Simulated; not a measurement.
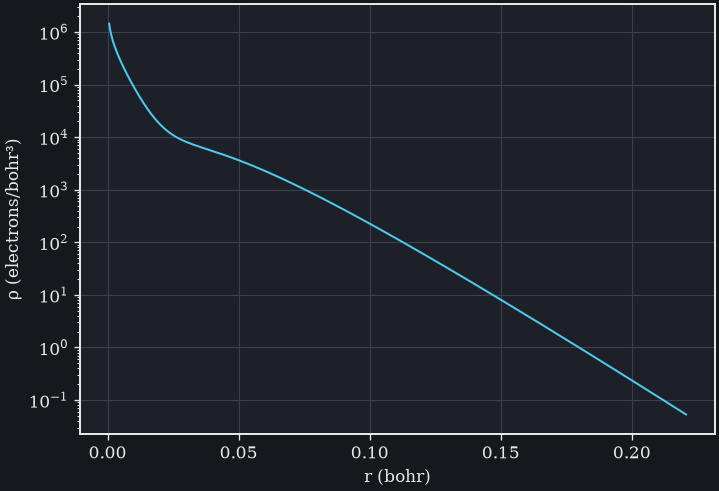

System: the polonium ion Po⁷⁵⁺, configuration [He] 2s2 2p5 (high spin). Computed with the in-house radial solver: scalar-relativistic Kohn-Sham, PBEsol, spin-polarised, spherical densities, point nucleus.

```
Z 84
configuration [He] 2s2 2p5
relativity scalar-relativistic
functional pbe_sol,pbe_sol
spin polarised
nucleus point
c 137.035999084
```

The plot shows the electron density ρ(r) on a logarithmic scale.

Describe it and give its main numbers.

The density falls from 1.4×10⁶ electrons/bohr³ at the inner end (r = 0.00060 bohr) to 0.001 at r = 0.275 bohr, a common measure of the size of an atom or ion. The steps in the slope mark the shells; the radial density has its minima at 0.023 bohr.

Cost: the run behind this took 0.06 s of wall time on one thread (processor not recorded).
